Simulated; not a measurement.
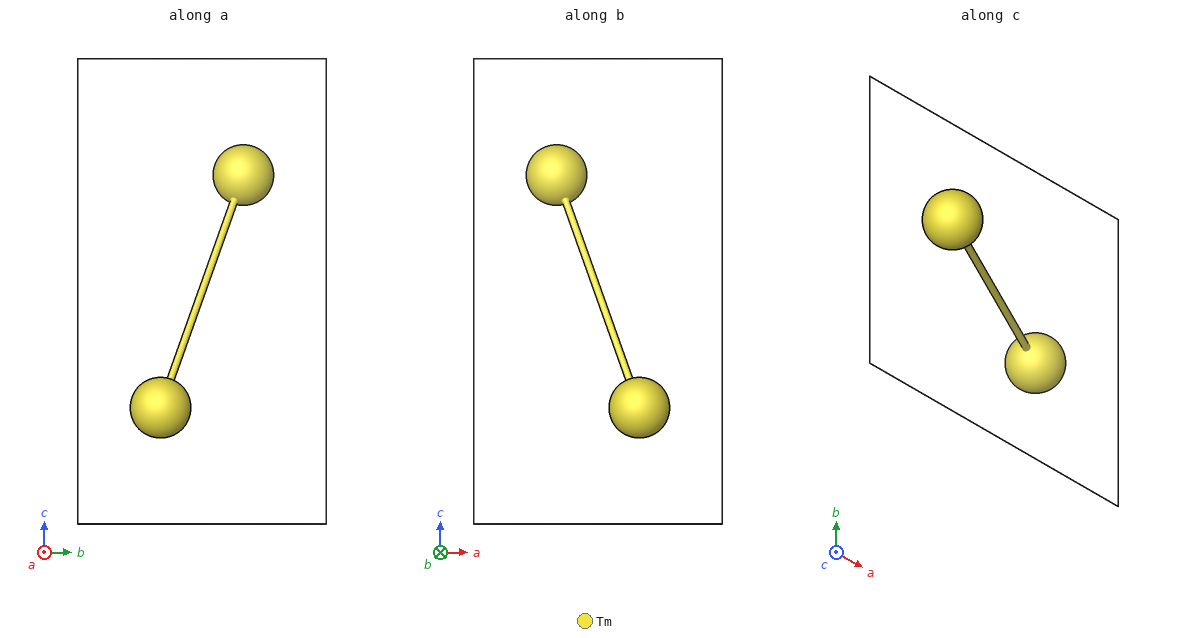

An orthographic ball-and-stick view of the structure, along the a axis, along the b axis and along the c axis. The conventional unit cell is drawn as a box.

Lattice parameters: a = 3.6452 Å, b = 3.6452 Å, c = 5.9105 Å, α = 90.000°, β = 90.000°, γ = 120.000°.

Write down what is shown as a CIF in P1 with every atom of the cell.

```cif
data_structure
_symmetry_space_group_name_H-M 'P 1'
_symmetry_Int_Tables_number 1
_cell_length_a 3.6452
_cell_length_b 3.6452
_cell_length_c 5.9105
_cell_angle_alpha 90.000
_cell_angle_beta 90.000
_cell_angle_gamma 120.000
_cell_volume 68.01
loop_
_atom_site_label
_atom_site_type_symbol
_atom_site_fract_x
_atom_site_fract_y
_atom_site_fract_z
_atom_site_occupancy
Tm1 Tm 0.3333 0.6667 0.7500 1
Tm2 Tm 0.6667 0.3333 0.2500 1
```

It goes back to the standard structure of this element. It was relaxed at fixed volume with DFT r2SCAN, scalar-relativistic, plane waves, PAW.

Cost: a run of the r2SCAN fixed-volume relaxation behind this (2 atoms in its input) needed 5 min of wall time on 2 threads (processor not recorded). The program was a development build.
